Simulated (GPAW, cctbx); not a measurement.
# Bonding in SrHfO3 as X-rays see it

Aim: compute the bonding part of the density of SrHfO3, find which reflections carry it, and see how it biases an ordinary refinement.

The structure was built from the perovskite structure type, with a starting volume within about 10 % of a database entry's, and then relaxed; it need not be the stable form. All numbers below are calculated.

## Step 1: Relax the structure

The density hangs on the geometry, so cell and atoms are relaxed first, with the symmetry held. The cutoff is set higher than for the density because stress converges slowly with plane waves.

Settings: GPAW 26.7.0, PBE, 900 eV, 4×4×4 k-points, Fermi–Dirac width 0.05 eV, BFGS to 0.03 eV/Å.

```text
cell
1.0
     4.078130766    0.000000000    0.000000000
     0.000000000    4.078130766    0.000000000
     0.000000000    0.000000000    4.078130766
Sr Hf O
1 1 3
Direct
0.000000000 0.000000000 0.000000000
0.500000000 0.500000000 0.500000000
0.000000000 0.500000000 0.500000000
0.500000000 0.000000000 0.500000000
0.500000000 0.500000000 0.000000000
```

```console
$ OMP_NUM_THREADS=1 mpirun -n 4 gpaw python run.py > gpaw.log
```

```text
BFGS:    0      -41.180517        0.897941
BFGS:    1      -41.212613        0.771086
BFGS:    2      -41.306809        0.046709
BFGS:    3      -41.307190        0.002645
cell  4.1570 4.1570 4.1570  90.00 90.00 90.00
volume 71.838 A^3, largest force 0.000 eV/A, largest stress 0.03 GPa
```

After 3 steps the volume has changed by +5.9 % and the energy by -0.127 eV; the largest stress left is 0.03 GPa. It took 34 s on 4 cores of Arm Neoverse V1 (shared host), peak memory 0.86 GiB.

Relaxed structure: Pm-3m (no. 221), a = 4.1570 Å, b = 4.1570 Å, c = 4.1570 Å, α = 90.00°, β = 90.00°, γ = 90.00°.

| atom | mult. | x | y | z |
| --- | --- | --- | --- | --- |
| Hf1 | 1 | 1/2 | 1/2 | 1/2 |
| Sr1 | 1 | 0 | 0 | 0 |
| O1 | 3 | 0 | 1/2 | 1/2 |

## Step 2: Density and charge transfer

X-rays see the whole electron density, so the PAW density is rebuilt with its core regions. Subtracting spherical free atoms from the same code cancels the cores and leaves the deformation density Δρ, the part due to bonding.

Settings: PBE, 550 eV, 5×5×5 k-points, Fermi–Dirac width 0.05 eV; primitive cell of 5 atoms.

```console
$ OMP_NUM_THREADS=1 mpirun -n 4 gpaw python run.py > gpaw.log
```

```text
|iter:   1|       0s |  -45.382579 | -0.10 |       |
|iter:   2|       0s |  -44.019206 | -1.47 | -0.87 |
|iter:   3|       1s |  -40.719923 | -0.22 | -0.93 |
...
|iter:   7|       2s |  -40.735171c| -5.38 | -3.18 |
|iter:   8|       3s |  -40.735177c| -6.54 | -3.84 |
|iter:   9|       3s |  -40.735177c| -7.97c| -4.75c|
```

```text
grid (48, 48, 48)  electrons 134.000  moved by bonding 1.516 e
deformation density beyond 0.5 A of the nuclei: max 0.286, min -0.132 e/A^3
atom        x       y       z   Voronoi charge  moment
Hf1    0.5000  0.5000  0.5000      0.536       0.00
Sr2    0.0000  0.0000  0.0000      0.354       0.00
O 3    0.0000  0.5000  0.5000     -0.297       0.00
O 4    0.5000  0.0000  0.5000     -0.296       0.00
O 5    0.5000  0.5000  0.0000     -0.296       0.00
mean inner potential of superposed free atoms 20.934 V
total magnetic moment 0.000 muB
```

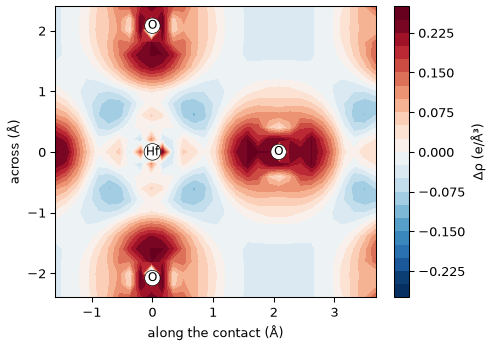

Deformation density in a plane through the shortest contact of the Hf atom at the origin; red gains electrons, blue loses them.

O gains most (-0.30 e) and Hf loses most (+0.54 e); O is the most electronegative element, but the order of the others doesn't follow electronegativity. Such charges fall far short of formal ones, since overlapping free atoms already put density on their neighbours. Along the shortest contact from the Hf atom at the map's origin, Hf–O at 2.08 Å, Δρ is +0.05 e/Å³ at the midpoint and highest, +0.28, 1.53 Å from Hf (points within 0.5 Å of a nucleus left out): little sits at the middle, as in a polar contact, whose build-up shifts to the more electronegative atom. At the midpoints of other shortest contacts it is -0.01 (Sr–O, 2.94 Å) and -0.04 (O–O, 2.94 Å) e/Å³. Point values carry grid noise of about 0.01 e/Å³. The run needed 9 iterations, 9.8 s.

## Step 3: From the density to structure factors

The Fourier components of Δρ, added to those of the free atoms, give the static X-ray structure factors; the Mott–Bethe relation turns them into the Fourier components V of the potential that fast electrons feel.

```text
static structure factors of the conventional cell: F in electrons, V (Mott-Bethe) in volts
   h  k  l      d  |F| table  |F| free   |F| DFT   change   |V| free  |V| DFT  change %
   0  1  0  4.1570    39.833    39.735    39.979    0.245     2.498    2.228    -10.8
   0  1  1  2.9394    88.060    88.069    87.655   -0.414     7.680    7.908      3.0
   1  1  1  2.4000    14.201    14.237    13.245   -0.993     1.557    1.193    -23.4
   0  2  0  2.0785   101.243   101.022   101.722    0.699     9.090    8.898     -2.1
   0  2  1  1.8591    33.606    33.455    33.635    0.180     1.884    1.845     -2.1
   1  2  1  1.6971    76.367    76.254    76.166   -0.088     4.731    4.747      0.3
   0  2  2  1.4697    86.638    86.539    86.574    0.035     6.541    6.537     -0.1
   1  2  2  1.3857    29.764    29.666    29.632   -0.034     1.511    1.515      0.3
   0  3  0  1.3857    29.764    29.666    29.997    0.331     1.511    1.471     -2.7
   0  3  1  1.3146    68.810    68.734    68.900    0.165     3.668    3.650     -0.5
   1  3  1  1.2534    16.171    16.074    16.216    0.142     0.609    0.623      2.3
   2  2  2  1.2000    77.354    77.318    77.218   -0.100     5.208    5.217      0.2
   0  3  2  1.1529    26.906    26.863    26.963    0.100     1.284    1.275     -0.7
   1  3  2  1.1110    63.326    63.240    63.239   -0.001     3.053    3.053      0.0
```

The largest X-ray change is -0.99 e on 111, 7.0 % of |F|. For electrons V goes as (Z − F)/g², so a change of F counts against Z − F, which is small at low angle and wherever the atoms' terms cancel: |V| of 111 moves by -23.4 % (1.56 to 1.19 V) against -7.0 % in |F|. The tabulated Hartree–Fock atoms differ from the free DFT atoms by up to 0.22 e, so the choice of reference atom matters too.

## Step 4: Which functional?

The same geometry is run with other functionals, to see whether the bonding signal is larger than the spread between approximations. Free atoms are LDA for LDA and PBE otherwise. Any other changed setting is in the row's label.

```
   run  ΔF 111 (e)  ΔF 020 (e)  ΔF 011 (e)  q(O) (e)  moved (e)   time
   PBE      -0.993      +0.699      -0.414    -0.296      1.516  9.8 s
   LDA      -0.938      +0.647      -0.404    -0.288      1.439  9.3 s
revPBE      -1.017      +0.723      -0.414    -0.300      1.558   10 s
```

At the base's settings ΔF(111) spans -1.017 to -0.938 e, a spread of 8 % of the PBE value; over the three listed reflections the spread is at most 11 %, so sign and size hold across the functionals. Times are from shared hosts.

## Step 5: What a spherical-atom refinement makes of it

Routine crystallography fits spherical atoms. To see the bias, intensities are simulated from tabulated atoms plus the DFT change ΔF, so that bonding alone can misfit (2468 reflections of the full sphere, merged to the counts below, to 0.5 Å, 1 % proportional noise plus counting noise, assumed isotropic U as listed, Δρ smeared by the mean U) and refined with cctbx over different ranges.

```csv
range,data,R1,GooF,U Hf1 (true 0.004),U Sr1 (true 0.0051),U O1 (true 0.0082),largest shift (Å),"Δρ max, min (e/Å³)"
all data,90,0.0023,1.58,0.0040,0.0051,0.0082,0.0000,"0.27, -0.15"
"low resolution, d > 0.84",24,0.0030,2.67,0.0041,0.0052,0.0086,0.0000,"0.21, -0.10"
"high order, d < 0.75",57,0.0017,0.96,0.0040,0.0051,0.0082,0.0000,"0.09, -0.08"
"occupancies free, d > 0.7",39,0.0025,1.96,0.0041,0.0052,0.0093,0.0000,"0.15, -0.11"
```

With all data GooF is 1.58, so the misfit of spherical atoms stands above the noise; the top residual peak lies 0.38 Å from O and 1.70 Å from Hf. No U is off by more than 3 s.u. at low resolution. Symmetry fixes every coordinate, so the shifts are zero by construction. With Hf1 held at 1 and the scale free, the other occupancies refine to Sr1 1.002(0.002) and O1 1.026(0.009), within three s.u. of full.

## Step 6: Answer

Bonding moves 1.52 e in the primitive cell of SrHfO3 and changes the structure factors of the conventional cell in the table above by at most 0.99 e (111, 7.0 %). The shortest bond, Hf–O, has Δρ = +0.05 e/Å³ at its midpoint, low for a shared bond; with the charge transfer this is a polar contact. At the base's settings ΔF(111) spans -1.017 to -0.938 e, a spread of 8 % of the PBE value; over the three listed reflections the spread is at most 11 %, so sign and size hold across the functionals. With all data GooF is 1.58, so the misfit of spherical atoms stands above the noise. Limits: static density, frozen cores, no spin–orbit coupling.

[Outputs are excerpts: Python notices, other lines and further rows are left out; steps that failed or that the build refused (PBEsol, TPSS) are not shown.]

[Logs are printed without paths, hosts, clocks, repeated set-up lines and the standing remarks that a program may print on its own settings, such as how far it seeks lower states.]
